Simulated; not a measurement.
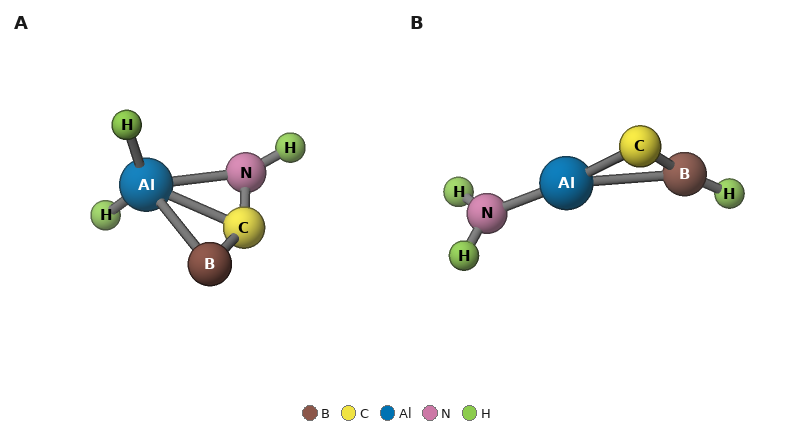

2 stationary structures of one formula. Geometries: PBE0-D4/def2-TZVP. Electronic energies: RHF-CCSD(T) (frozen core)/def2-TZVPP, without zero-point energy. No frequency run is at hand to confirm each as a minimum. Each is one conformer, not always the lowest.

Which structure is the most stable?

B is lowest; A lies 2.746 eV above it (C1).

Give E(B) − E(A) in eV at these levels too: r2SCAN-D4/def2-TZVPP; ωB97M-V/def2-TZVPP; RHF-CCSD(T) (frozen core)/def2-TZVPP; PBE0-D4/def2-TZVPP; B3LYP-D4/def2-TZVPP; PBE-D4/def2-TZVPP; PBE0-D4/def2-TZVP.

| level | E(B) − E(A) (eV) |
| --- | --- |
| r2SCAN-D4/def2-TZVPP | −2.810 |
| ωB97M-V/def2-TZVPP | −2.789 |
| RHF-CCSD(T) (frozen core)/def2-TZVPP | −2.746 |
| PBE0-D4/def2-TZVPP | −2.809 |
| B3LYP-D4/def2-TZVPP | −2.757 |
| PBE-D4/def2-TZVPP | −2.693 |
| PBE0-D4/def2-TZVP | −2.784 |

Time and hardware: 14 timed runs behind this (inputs of 7 atoms) took 2.5 to 45 s of wall time each (median 5.1 s), on 2 threads of Intel Xeon Platinum 8259CL. The hosts were shared, and the program was a development build.
